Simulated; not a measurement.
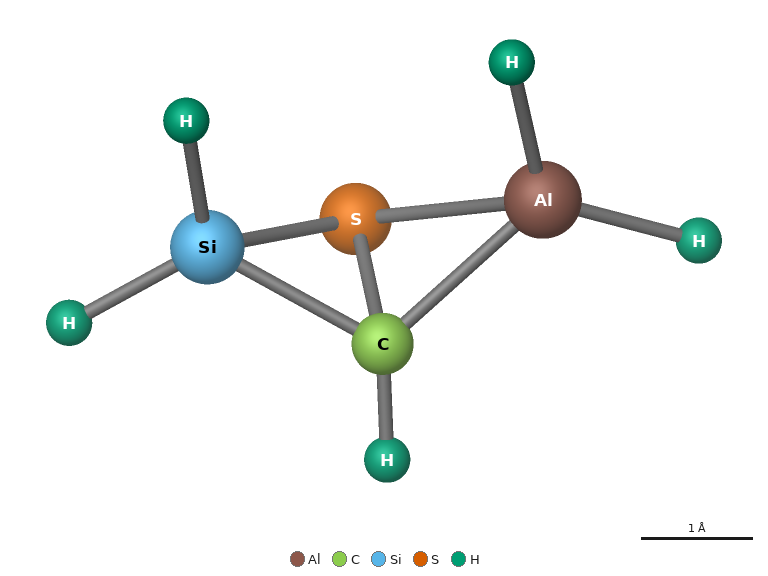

The structure as it stands in the input.

The calculation was set up as follows.

```yaml
crystal:
  periodic: [false, false, false]
  atoms:
    - {symbol: Al, position_ang: [-0.448819, 1.390114, -0.694694]}
    - {symbol: C, position_ang: [0.837546, -0.045390, -0.335842]}
    - {symbol: Si, position_ang: [0.186388, -1.105723, 0.988015]}
    - {symbol: S, position_ang: [-0.779128, -1.007963, -0.908792]}
    - {symbol: H, position_ang: [-0.459589, 2.059576, -2.129325]}
    - {symbol: H, position_ang: [-1.224817, 1.952121, 0.569281]}
    - {symbol: H, position_ang: [1.701974, -0.356553, -0.915227]}
    - {symbol: H, position_ang: [0.793061, -2.424016, 1.270006]}
    - {symbol: H, position_ang: [-0.518114, -0.508367, 2.139577]}
basis:
  gaussian: {orbitals: def2-SVP}
hamiltonian: {xc: {name: BLYP}, dispersion: d3bjatm}
md: {timestep: 2 fs, n_steps: 20, ensemble: nvt_nose_hoover, temperature: 700, initial_velocities: maxwell_boltzmann, seed: 846}
```

Command:

```sh
dft run in.yaml --threads 2 --pin off --events-out ev --progress --plain --max-ram 4352MiB
```

Result (its end):

```
mean field -26417.78779141 eV, -970.8357947147 hartree, gradient 2.5e-5 eV, S^2 0.000000; 1 other end points of the search recorded, 0 dependent functions left out
the calculation of the forces begins
reference -26417.78815045 eV, -970.8358079090 hartree; 27, 27 occupied and 66, 66 virtual orbitals, 1042 factors
md step    20: t =    40.00 fs  T =   369.6 K  F+E_penalty+E_count = -26418.34323926 eV  E_kin = 0.334463 eV  conserved = -26418.03315979 eV  (29 SCF iters, 5 dispersion substeps)
Total energy: -26418.34359830 eV, -970.8562202410 hartree
Atom 0 at    -0.440184     1.422089    -0.676952 Å, force    -0.210487    -0.332899     0.971582 eV/Å
Atom 1 at     0.875661    -0.019963    -0.304395 Å, force    -1.028438     0.293898     0.225574 eV/Å
Atom 2 at     0.229002    -1.080488     1.018029 Å, force    -2.175380    -0.203976     0.937082 eV/Å
Atom 3 at    -0.817371    -1.065670    -0.970590 Å, force     0.525002     0.660252     0.558850 eV/Å
Atom 4 at    -0.743736     2.032304    -2.026330 Å, force     0.082168     0.425543    -1.143983 eV/Å
Atom 5 at    -1.082933     2.138659     0.609493 Å, force     0.094775    -0.229513     0.009014 eV/Å
Atom 6 at     1.739726    -0.423595    -0.768885 Å, force     1.291906    -0.297630    -1.010611 eV/Å
Atom 7 at     0.405035    -2.529788     1.253047 Å, force     0.674570    -0.191196     0.084521 eV/Å
Atom 8 at    -0.681848    -0.521399     2.146623 Å, force     0.745883    -0.124480    -0.632030 eV/Å
Dipole moment:     0.442610    -0.335486     0.304114 e Å
```

The run converged.

Run time: the run behind this (9 atoms in its input) took 18 s of wall time on 2 threads of Intel Xeon 6975P-C. The host was shared with other jobs. The program was a development build.
